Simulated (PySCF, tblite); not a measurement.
# C₂H₆S: protonation, NMR shifts

Wanted: protonation, NMR shifts for C₂H₆S (`CSC`).

Programs: tblite 0.8.0 and PySCF 2.14.0, with routines of our own; each step states its level. All values are computed. Atoms count from 0.

### 1 The starting structure

9 atoms, charge 0, multiplicity 1; geometry from: start built from the parent or by distance geometry.

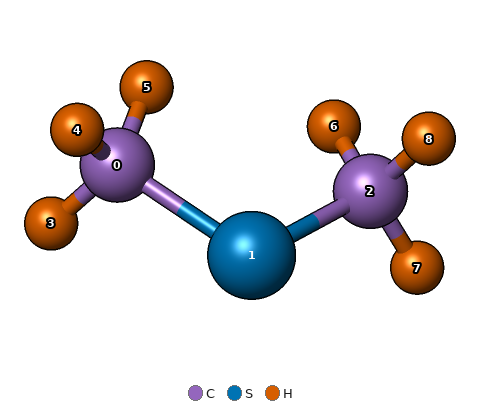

The starting geometry (carbon purple, sulfur blue, hydrogen orange).

### 2 Geometry optimisation with GFN2-xTB

What the job is given:

```
{"job": {"kind": "relax", "xc": "GFN2-xTB", "basis": "xTB"}, "charge": 0, "multiplicity": 1}
C      1.435000    -0.114900     0.057400
S      0.049500     0.508700    -0.980600
C     -1.435700     0.105500    -0.017100
H      1.932500    -0.923100    -0.472300
H      2.161800     0.695800     0.203500
H      1.021900    -0.417100     1.051500
H     -1.193100    -0.531000     0.843200
H     -2.143400    -0.364600    -0.711600
H     -1.801300     1.052700     0.402800
```

Started as:

```bash
$ OMP_NUM_THREADS=1 python redox_run.py task.json out
```

This one command runs all jobs of the session in turn.

What it wrote:

```text
step      E/eV     max force
  0    -287.47564    1.069
  1    -287.51043    0.476
  2    -287.52896    0.343
  3    -287.53692    0.228
  4    -287.54255    0.169
  5    -287.54427    0.121
  6    -287.54511    0.098
  7    -287.54554    0.088
  8    -287.54603    0.066
  9    -287.54664    0.079
 10    -287.54725    0.090
 11    -287.54765    0.068
 12    -287.54790    0.047
 13    -287.54818    0.071
 14    -287.54859    0.075
 15    -287.54914    0.100
 16    -287.54972    0.091
 17    -287.55032    0.089
 18    -287.55101    0.131
 19    -287.55175    0.126
 20    -287.55232    0.070
 21    -287.55272    0.056
 22    -287.55316    0.070
 23    -287.55411    0.159
 24    -287.55655    0.305
 25    -287.56001    0.593
 26    -287.56689    0.478
 27    -287.58150    0.412
 28    -287.59286    0.326
 29    -287.58884    0.449
 30    -287.59766    0.202
 31    -287.60077    0.218
 32    -287.60514    0.267
 33    -287.60950    0.149
 34    -287.61126    0.110
 35    -287.61230    0.073
 36    -287.61281    0.058
 37    -287.61321    0.046
 38    -287.61363    0.056
 39    -287.61391    0.052
 40    -287.61417    0.044
 41    -287.61447    0.048
 42    -287.61489    0.050
 43    -287.61528    0.045
 44    -287.61555    0.053
 45    -287.61575    0.054
 46    -287.61603    0.050
 47    -287.61663    0.078
 48    -287.61710    0.158
 49    -287.61905    0.108
 50    -287.62155    0.154
 51    -287.62355    0.267
 52    -287.62579    0.277
 53    -287.62995    0.234
 54    -287.63129    0.431
 55    -287.63884    0.198
 56    -287.64410    0.107
 57    -287.64930    0.400
 58    -287.65464    0.135
 59    -287.65883    0.111
 60    -287.66212    0.172
 61    -287.66340    0.106
 62    -287.66431    0.089
 63    -287.66528    0.052
 64    -287.66558    0.039
 65    -287.66575    0.040
 66    -287.66587    0.031
 67    -287.66602    0.033
 68    -287.66617    0.034
 69    -287.66628    0.025
 70    -287.66633    0.016
 71    -287.66635    0.015
 72    -287.66637    0.012
 73    -287.66638    0.009
```

The steps of the relaxation: (not every step is listed)

```tsv
step	energy from step 0 (eV)	largest force (eV/Å)
0	0.0000	1.0686
1	-0.0348	0.4762
2	-0.0533	0.3427
3	-0.0613	0.2279
4	-0.0669	0.1687
5	-0.0686	0.1212
6	-0.0695	0.0982
7	-0.0699	0.0877
8	-0.0704	0.0658
14	-0.0729	0.0749
20	-0.0767	0.0698
26	-0.0913	0.4781
32	-0.1295	0.2674
38	-0.1380	0.0563
44	-0.1399	0.0532
50	-0.1459	0.1542
56	-0.1685	0.1072
62	-0.1887	0.0886
68	-0.1905	0.0343
69	-0.1906	0.0245
70	-0.1907	0.0165
71	-0.1907	0.0146
72	-0.1907	0.0122
73	-0.1907	0.0090
```

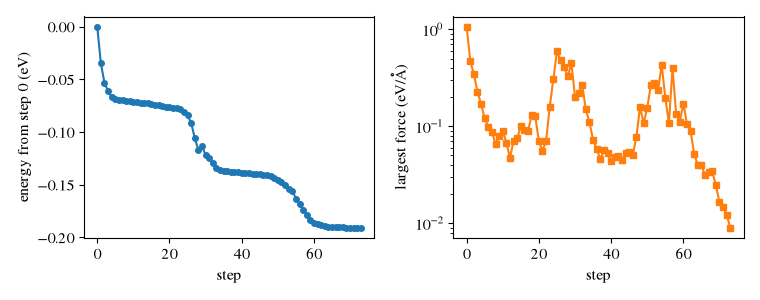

Energy and largest force along the relaxation.

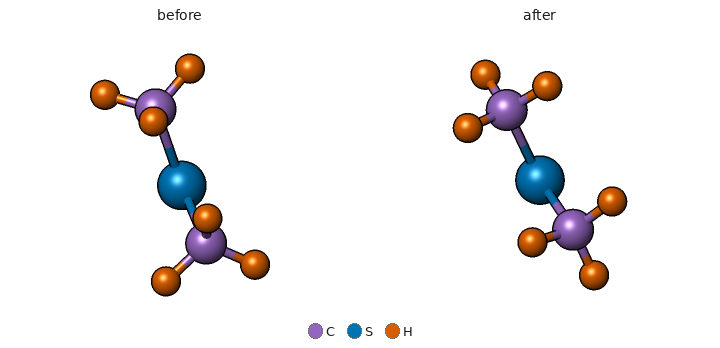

The geometry before (left) and after (right).

Distances of close pairs at the start and the end, largest changes first:

```tsv
bond	before (Å)	after (Å)	change (Å)
C0–H5	1.118	1.087	-0.032
C0–S1	1.840	1.814	-0.026
C0–H4	1.099	1.084	-0.014
C2–H7	1.097	1.085	-0.013
C2–H8	1.099	1.087	-0.012
C2–H6	1.097	1.087	-0.011
S1–C2	1.816	1.815	-0.001
C0–H3	1.087	1.086	-0.000
```

The end geometry stands in the next job.

### 3 Harmonic vibrations with GFN2-xTB

What the job is given:

```
{"job": {"kind": "ir", "xc": "GFN2-xTB", "basis": "xTB"}, "charge": 0, "multiplicity": 1}
C      1.373074     0.087984     0.132936
S      0.049052     0.568697    -1.010867
C     -1.366014    -0.072744    -0.072958
H      1.366392    -0.990563     0.263915
H      2.309464     0.401418    -0.315287
H      1.230191     0.591415     1.085192
H     -1.274584    -1.150542     0.030733
H     -2.258526     0.170932    -0.638992
H     -1.401926     0.405391     0.902208
```

What it wrote:

```text
mode    cm-1     km/mol
  1     142.4      0.01
  2     166.1      1.46
  3     260.4      0.39
  4     717.9      0.80
  5     744.2     17.73
  6     891.0      0.78
  7     928.7      0.00
  8     965.1      0.97
  9    1006.8     27.69
 10    1316.1      4.29
 11    1322.6      1.49
 12    1447.1     11.07
 13    1449.8      0.01
 14    1454.6      0.10
 15    1456.7     11.21
 16    3019.3      3.63
 17    3020.8     16.50
 18    3021.5     19.95
 19    3023.5      2.75
 20    3065.8      4.03
 21    3068.8      6.56
ZPE 194.328  H(298)-E 209.950  G(298)-E 124.543 kJ/mol  S 286.46 J/(mol K)
```

The strongest bands and the atoms that carry them (share of the mass-weighted mode):

```tsv
cm⁻¹	km/mol	atoms
744	17.7	S1 35 %, C0 29 %, C2 28 %
1007	27.7	H7 22 %, H4 21 %, C2 10 %
1316	4.3	H4 15 %, H7 15 %, H5 14 %, H3 14 %
1447	11.1	H8 23 %, H3 22 %, H5 21 %, H6 20 %
1457	11.2	H7 27 %, H4 26 %, H6 12 %, H5 11 %
3021	16.5	H5 61 %, H8 24 %
3022	19.9	H6 47 %, H3 27 %, H8 17 %
3069	6.6	H4 73 %, H7 19 %
```

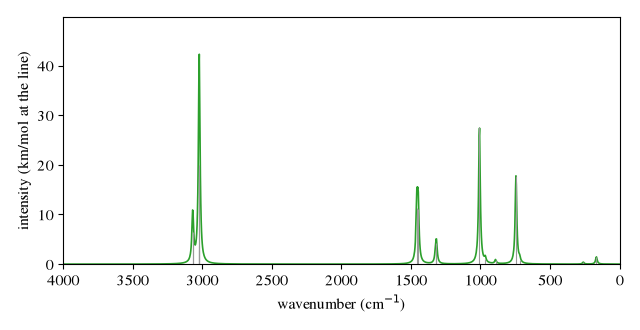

The infrared spectrum from these modes, unscaled. Lines are broadened to a width of 14 cm⁻¹ (Lorentzian).

### 4 Relaxing the molecule at PBE0-D3(BJ)/def2-SVP

The job, as its differences from that of step 3:

```diff
@@ -1,2 +1,2 @@
-{"job": {"kind": "ir", "xc": "GFN2-xTB", "basis": "xTB"}, "charge": 0, "multiplicity": 1}
+{"job": {"xc": "PBE0", "basis": "def2-SVP", "d3": "d3bj", "grid": 1, "kind": "geom"}, "charge": 0, "multiplicity": 1}
 C      1.373074     0.087984     0.132936
```

What it wrote:

```text
step   0  E = -477.58934140  max force = 0.014954
step   1  E = -477.59058714  max force = 0.001432
step   2  E = -477.59060975  max force = 0.000274
step   3  E = -477.59061132  max force = 0.000128
optimisation converged
```

Run time: 5.6 s. Hardware: 1 thread of Arm Neoverse V1, shared host.

Relaxation path:

```tsv
step	energy from step 0 (eV)	largest force component (eV/Å)
0	0.0000	0.7690
1	-0.0339	0.0736
2	-0.0345	0.0141
3	-0.0346	0.0066
```

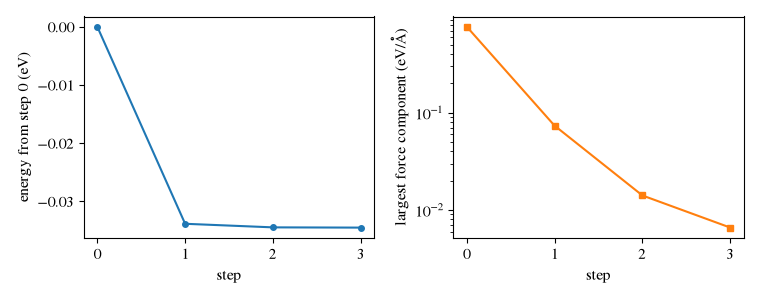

Energy and force, step by step.

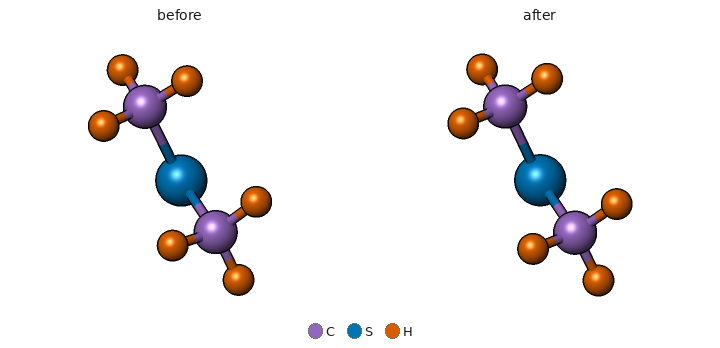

The geometry before (left) and after (right).

Distances of close pairs at the start and the end, largest changes first:

```tsv
bond	before (Å)	after (Å)	change (Å)
C0–H4	1.084	1.099	+0.015
C0–H3	1.086	1.101	+0.015
C0–H5	1.087	1.101	+0.015
C2–H6	1.087	1.101	+0.014
C2–H8	1.087	1.101	+0.014
C2–H7	1.085	1.099	+0.014
S1–C2	1.815	1.803	-0.012
C0–S1	1.814	1.803	-0.012
```

The next job starts from the end point, and lists it.

```tsv
at the end point	value
point group (found at 0.08 Å tolerance)	C2v
rotational constants (GHz, main isotopes)	17.922, 7.544, 5.699
dipole moment (D)	1.55
```

### 5 Harmonic vibrations (C₂H₆S): PBE0-D3(BJ)/def2-SVP

What the job is given:

```
{"job": {"xc": "PBE0", "basis": "def2-SVP", "d3": "d3bj", "grid": 2, "kind": "hessian"}, "charge": 0, "multiplicity": 1}
C      1.374641     0.075729     0.134980
S      0.060283     0.574296    -0.993781
C     -1.366871    -0.053329    -0.088002
H      1.404585    -1.017284     0.264604
H      2.324358     0.399985    -0.313101
H      1.269189     0.558942     1.118743
H     -1.318910    -1.146347     0.036204
H     -2.259407     0.192191    -0.680340
H     -1.460635     0.423879     0.899894
```

What it wrote:

```text
coarse grid: 7520 points
cycle   1  E = -477.5301595538  dE =  1.412e-03  |g| = 2.011e-01  |ddm| = 2.785e+00
cycle   2  E = -477.5350254980  dE = -4.866e-03  |g| = 1.743e-01  |ddm| = 5.510e-01
cycle   3  E = -477.5430985881  dE = -8.073e-03  |g| = 2.647e-02  |ddm| = 2.077e-01
cycle   4  E = -477.5432649753  dE = -1.664e-04  |g| = 1.026e-02  |ddm| = 4.322e-02
cycle   5  E = -477.5432948574  dE = -2.988e-05  |g| = 1.767e-03  |ddm| = 1.622e-02
cycle   6  E = -477.5432956832  dE = -8.258e-07  |g| = 2.559e-04  |ddm| = 2.218e-03
final grid: 66400 points
cycle   7  E = -477.5906116532  dE = -9.127e-06  |g| = 7.067e-03  |ddm| = 1.930e-02
cycle   8  E = -477.5906047457  dE =  6.908e-06  |g| = 8.706e-03  |ddm| = 1.417e-02
cycle   9  E = -477.5906246297  dE = -1.988e-05  |g| = 2.853e-04  |ddm| = 8.121e-03
cycle  10  E = -477.5906246545  dE = -2.482e-08  |g| = 3.354e-05  |ddm| = 3.946e-04
cycle  11  E = -477.5906246548  dE = -3.039e-10  |g| = 9.902e-06  |ddm| = 5.301e-05
cycle  12  E = -477.5906246548  dE = -2.456e-11  |g| = 2.829e-06  |ddm| = 1.938e-05
converged SCF energy = -477.5906246548

mode    cm-1
  1     182.9
  2     186.1
  3     269.1
  4     721.6
  5     774.4
  6     903.0
  7     943.2
  8     983.5
  9    1046.1
 10    1320.5
 11    1347.5
 12    1433.9
 13    1442.7
 14    1451.0
 15    1459.2
 16    3046.6
 17    3049.9
 18    3145.6
 19    3153.8
 20    3177.7
 21    3179.1
ZPE 198.684  H(298)-E 213.942  G(298)-E 129.479 kJ/mol  S 283.29 J/(mol K)
```

Run time: 42 s. Hardware: 1 thread of Arm Neoverse V1, shared host; peak memory 1.2 GiB.

Zero-point energy 198.68 kJ/mol (xTB gave 194.33).

### 6 Single point (C2H6S): wB97X-D3(BJ)/def2-TZVP

Geometry: PBE0-D3(BJ)/def2-SVP.

The job, as its differences from that of step 5:

```diff
@@ -1,2 +1,2 @@
-{"job": {"xc": "PBE0", "basis": "def2-SVP", "d3": "d3bj", "grid": 2, "kind": "hessian"}, "charge": 0, "multiplicity": 1}
+{"job": {"kind": "sp", "xc": "wB97X", "basis": "def2-TZVP", "d3": "d3bj", "grid": 2}, "charge": 0, "multiplicity": 1}
 C      1.374641     0.075729     0.134980
```

What it wrote:

```text
coarse grid: 7520 points
cycle   1  E = -478.1049686838  dE =  7.600e-02  |g| = 2.090e-01  |ddm| = 1.984e+00
cycle   2  E = -478.1178130402  dE = -1.284e-02  |g| = 1.201e-01  |ddm| = 2.939e-01
cycle   3  E = -478.1211905532  dE = -3.378e-03  |g| = 3.120e-02  |ddm| = 1.006e-01
cycle   4  E = -478.1214563459  dE = -2.658e-04  |g| = 6.894e-03  |ddm| = 2.475e-02
cycle   5  E = -478.1214774328  dE = -2.109e-05  |g| = 2.102e-03  |ddm| = 1.011e-02
cycle   6  E = -478.1214792264  dE = -1.794e-06  |g| = 6.314e-04  |ddm| = 2.917e-03
final grid: 66400 points
cycle   7  E = -478.1185202584  dE = -2.213e-05  |g| = 2.882e-03  |ddm| = 1.660e-02
cycle   8  E = -478.1185212182  dE = -9.598e-07  |g| = 2.269e-03  |ddm| = 3.025e-03
cycle   9  E = -478.1185223215  dE = -1.103e-06  |g| = 1.453e-04  |ddm| = 1.297e-03
cycle  10  E = -478.1185223340  dE = -1.251e-08  |g| = 5.125e-05  |ddm| = 3.249e-04
cycle  11  E = -478.1185223353  dE = -1.264e-09  |g| = 1.471e-05  |ddm| = 9.521e-05
converged SCF energy = -478.1185223353
```

It took 2.8 s on 1 thread of Arm Neoverse V1, shared host; peak memory 0.56 GiB.

### 7 Geometry optimisation with GFN2-xTB

This step treats C₂H₇S+, `C[SH+]C`.

What the job is given:

```
{"job": {"kind": "relax", "xc": "GFN2-xTB", "basis": "xTB"}, "charge": 1, "multiplicity": 1}
C      1.390900     0.069600     0.129700
S      0.049600     0.583000    -1.016800
C     -1.349400    -0.060900    -0.084800
H      1.402100    -1.002700     0.244000
H      2.321100     0.396100    -0.301800
H      1.258200     0.557200     1.110000
H     -1.318500    -1.140500     0.025200
H     -2.248000     0.201200    -0.675300
H     -1.451600     0.417000     0.898700
H      0.120800     0.969200    -2.308100
```

What it wrote:

```text
step      E/eV     max force
  0    -287.40638    3.002
  1    -287.62190    3.116
  2    -288.15942    4.070
  3    -288.35549    2.596
  4    -288.57376    1.578
  5    -288.71385    1.199
  6    -288.83301    1.479
  7    -288.94615    1.318
  8    -289.07358    0.971
  9    -289.12961    0.936
 10    -289.17751    0.955
 11    -289.21380    0.444
 12    -289.22836    0.248
 13    -289.23198    0.176
 14    -289.23440    0.124
 15    -289.23582    0.103
 16    -289.23697    0.116
 17    -289.23762    0.074
 18    -289.23793    0.050
 19    -289.23813    0.050
 20    -289.23846    0.057
 21    -289.23896    0.082
 22    -289.23950    0.071
 23    -289.23987    0.050
 24    -289.24011    0.055
 25    -289.24038    0.067
 26    -289.24074    0.068
 27    -289.24108    0.056
 28    -289.24124    0.036
 29    -289.24129    0.020
 30    -289.24133    0.025
 31    -289.24136    0.022
 32    -289.24138    0.012
 33    -289.24139    0.011
 34    -289.24141    0.012
 35    -289.24143    0.016
 36    -289.24147    0.029
 37    -289.24156    0.041
 38    -289.24168    0.045
 39    -289.24180    0.031
 40    -289.24188    0.020
 41    -289.24193    0.021
 42    -289.24196    0.018
 43    -289.24198    0.012
 44    -289.24199    0.005
```

The steps of the relaxation: (not every step is listed)

```tsv
step	energy from step 0 (eV)	largest force (eV/Å)
0	0.0000	3.0016
1	-0.2155	3.1159
2	-0.7530	4.0700
3	-0.9491	2.5961
4	-1.1674	1.5779
5	-1.3075	1.1991
6	-1.4266	1.4790
7	-1.5398	1.3184
8	-1.6672	0.9706
11	-1.8074	0.4444
14	-1.8280	0.1236
17	-1.8312	0.0738
20	-1.8321	0.0574
23	-1.8335	0.0505
26	-1.8344	0.0684
29	-1.8349	0.0201
32	-1.8350	0.0118
35	-1.8350	0.0161
38	-1.8353	0.0448
39	-1.8354	0.0309
40	-1.8355	0.0199
41	-1.8356	0.0212
42	-1.8356	0.0184
43	-1.8356	0.0123
44	-1.8356	0.0055
```

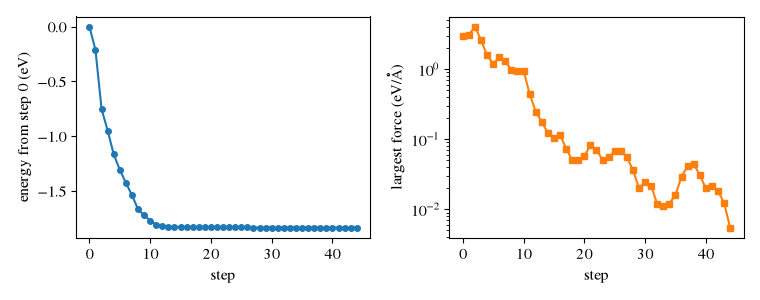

Energy and force, step by step.

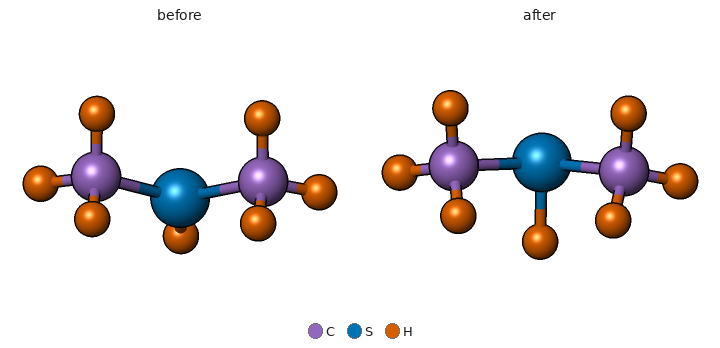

Before and after, at one scale.

Close pairs (by a distance rule), those that changed most:

```tsv
bond	before (Å)	after (Å)	change (Å)
C0–S1	1.838	1.815	-0.023
C2–H7	1.107	1.087	-0.020
C0–H5	1.103	1.087	-0.015
S1–C2	1.800	1.815	+0.015
C0–H4	1.076	1.087	+0.011
C2–H8	1.098	1.087	-0.011
C0–H3	1.078	1.086	+0.007
S1–H9	1.350	1.357	+0.007
```

The final coordinates are the input of the step that follows.

### 8 Infrared spectrum with GFN2-xTB

What the job is given:

```
{"job": {"kind": "ir", "xc": "GFN2-xTB", "basis": "xTB"}, "charge": 1, "multiplicity": 1}
C      1.400385     0.147516     0.087952
S      0.023761     0.956326    -0.774498
C     -1.391571     0.019976    -0.131598
H      1.328961    -0.933334     0.015814
H      2.329690     0.495065    -0.356430
H      1.371401     0.458910     1.129423
H     -1.211946    -1.049169    -0.188282
H     -2.269330     0.286828    -0.715030
H     -1.551334     0.322108     0.900700
H      0.145127     0.285070    -1.947313
```

What it wrote:

```text
mode    cm-1     km/mol
  1     149.4      0.02
  2     179.5      0.22
  3     255.8      0.40
  4     690.5      1.44
  5     724.9     13.88
  6     747.3      6.57
  7     769.5      7.73
  8     890.8      4.21
  9     992.8     24.57
 10     997.1      3.80
 11    1006.9     30.19
 12    1324.0     12.91
 13    1328.1      3.27
 14    1393.1      9.98
 15    1405.5     32.01
 16    1411.0     15.45
 17    1418.7     34.35
 18    2264.4     73.25
 19    3048.6      4.11
 20    3049.2      9.72
 21    3053.2     12.04
 22    3055.7     12.90
 23    3062.8      3.05
 24    3064.6      7.16
ZPE 217.020  H(298)-E 233.066  G(298)-E 145.310 kJ/mol  S 294.33 J/(mol K)
```

The strongest bands and the atoms that carry them (share of the mass-weighted mode):

```tsv
cm⁻¹	km/mol	atoms
725	13.9	S1 34 %, C0 24 %, C2 24 %
993	24.6	H3 18 %, H7 18 %, H4 17 %, H6 17 %
1007	30.2	H9 18 %, H8 17 %, H5 16 %
1324	12.9	H4 16 %, H7 16 %, H5 14 %, H8 14 %
1406	32.0	H6 26 %, H3 26 %, H4 12 %, H7 12 %
1411	15.4	H5 21 %, H4 21 %, H7 21 %, H8 20 %
1419	34.4	H8 23 %, H5 22 %, H7 20 %, H4 19 %
2264	73.2	H9 97 %
```

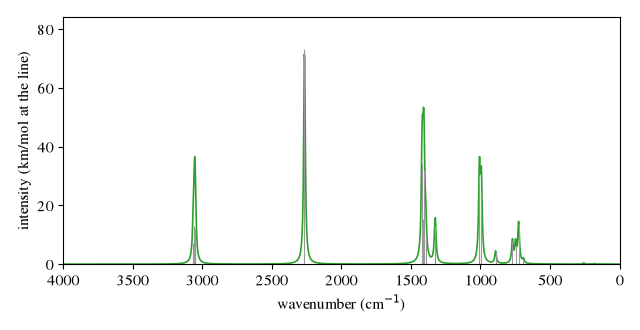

The infrared spectrum from these modes, unscaled. Lines are broadened to a width of 14 cm⁻¹ (Lorentzian).

### 9 Optimising the geometry at PBE0-D3(BJ)/def2-SVP

This step treats C₂H₇S+, `C[SH+]C`.

The job, as its differences from that of step 8:

```diff
@@ -1,2 +1,2 @@
-{"job": {"kind": "ir", "xc": "GFN2-xTB", "basis": "xTB"}, "charge": 1, "multiplicity": 1}
+{"job": {"xc": "PBE0", "basis": "def2-SVP", "d3": "d3bj", "grid": 1, "kind": "geom"}, "charge": 1, "multiplicity": 1}
 C      1.400385     0.147516     0.087952
```

What it wrote:

```text
step   0  E = -477.91368472  max force = 0.012712
step   1  E = -477.91522720  max force = 0.001774
step   2  E = -477.91525880  max force = 0.001473
step   3  E = -477.91526339  max force = 0.000270
optimisation converged
```

Wall time 6.5 s (1 thread of Arm Neoverse V1, shared host).

Step by step:

```tsv
step	energy from step 0 (eV)	largest force component (eV/Å)
0	0.0000	0.6537
1	-0.0420	0.0912
2	-0.0428	0.0757
3	-0.0430	0.0139
```

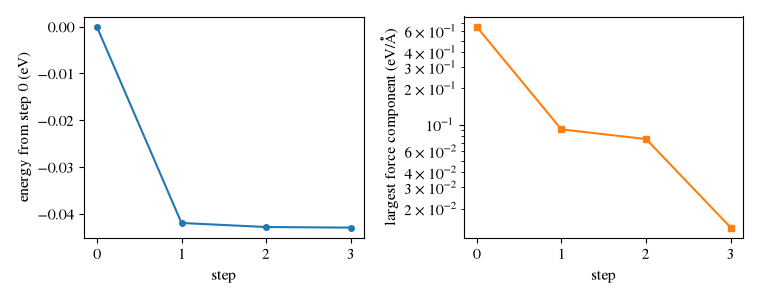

Energy and largest force along the relaxation.

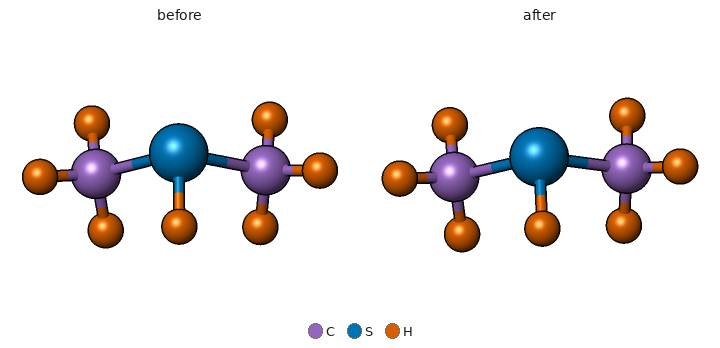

The geometry before (left) and after (right).

Distances of close pairs at the start and the end, largest changes first:

```tsv
bond	before (Å)	after (Å)	change (Å)
C0–S1	1.815	1.802	-0.013
S1–C2	1.815	1.802	-0.012
C0–H4	1.087	1.099	+0.012
C2–H7	1.087	1.099	+0.012
C2–H6	1.086	1.097	+0.012
C0–H3	1.086	1.097	+0.012
C0–H5	1.087	1.099	+0.012
C2–H8	1.087	1.099	+0.012
```

The end geometry stands in the next job.

```tsv
at the end point	value
point group (found at 0.08 Å tolerance)	Cs
rotational constants (GHz, main isotopes)	17.771, 6.987, 5.558
```

(Continued in part 2 of 2.)
